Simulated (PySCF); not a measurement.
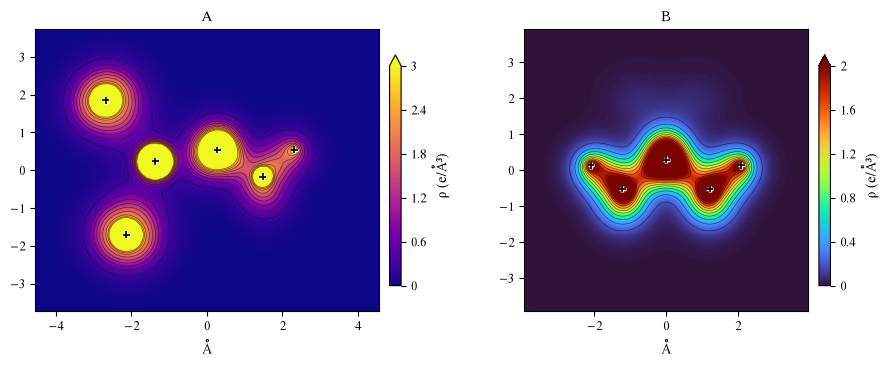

The total electron density of 2 systems, each on a plane through atoms (crosses mark nuclei in the plane).

The calculation used wB97X-D/def2-SVPD, SCF density, gas phase (PySCF 2.14.0).

System 1: C2H5AlCl2O (AlCl2(OEt)), the plane of atoms Cl2, Al1 and Cl3. Geometry: PBE0-D3(BJ)/def2-SVP.

```yaml
atoms:
  - { symbol: Al, position_ang: [1.0162, 1.6188, -0.7811] }
  - { symbol: Cl, position_ang: [2.8987, 2.2273, -1.4154] }
  - { symbol: Cl, position_ang: [-0.6813, 2.5015, -1.6162] }
  - { symbol: O, position_ang: [0.9093, 0.4301, 0.3959] }
  - { symbol: C, position_ang: [-0.0665, -0.3748, 0.9944] }
  - { symbol: C, position_ang: [-0.7633, -1.2656, -0.0128] }
  - { symbol: H, position_ang: [0.4286, -0.9903, 1.7651] }
  - { symbol: H, position_ang: [-0.8119, 0.2514, 1.5192] }
  - { symbol: H, position_ang: [-1.5051, -1.9131, 0.4794] }
  - { symbol: H, position_ang: [-1.2920, -0.6615, -0.7680] }
  - { symbol: H, position_ang: [-0.0347, -1.9092, -0.5296] }
```

System 2: C2H10BN (SMILES [H]B([H])([H])<-N(C)C), the plane of atoms C3, N2 and C4. Geometry: PBE0-D3(BJ)/def2-SVP.

```xyz
14

B     0.1464    0.2918   -1.4771
N     0.1629    0.3053    0.1542
C     0.9572   -0.7996    0.7012
C    -1.1930    0.3393    0.7132
H     0.6284    1.1811    0.3983
H     1.9721   -0.7454    0.2898
H     0.5048   -1.7450    0.3739
H     0.9894   -0.7658    1.8017
H    -1.1727    0.3861    1.8135
H    -1.7235    1.2082    0.3062
H    -1.7218   -0.5676    0.3916
H     1.3227    0.3347   -1.8201
H    -0.4845    1.2894   -1.8094
H    -0.4078   -0.7563   -1.7938
```

Q: Match each panel to its system.

A: Panel A is system 1, C2H5AlCl2O: the plane holds Al, Cl, O, C and H. C–O (1.40 Å): the density is about 2.1 e/Å³ at the midpoint, with its minimum of 1.7 e/Å³ about 0.5 Å from C. Panel B is system 2, C2H10BN: the plane holds N, C and H. C–N (1.47 Å): ρ is about 1.9 e/Å³ halfway.

Time and hardware: of two timed runs behind this (TDDFT wB97X-D/def2-SVPD; inputs of 11 to 14 atoms), the shorter took 45 s of wall time and the longer 98 s, on one thread of AMD EPYC or Intel Xeon at 2.5 GHz. The hosts were shared, so the times are rough.
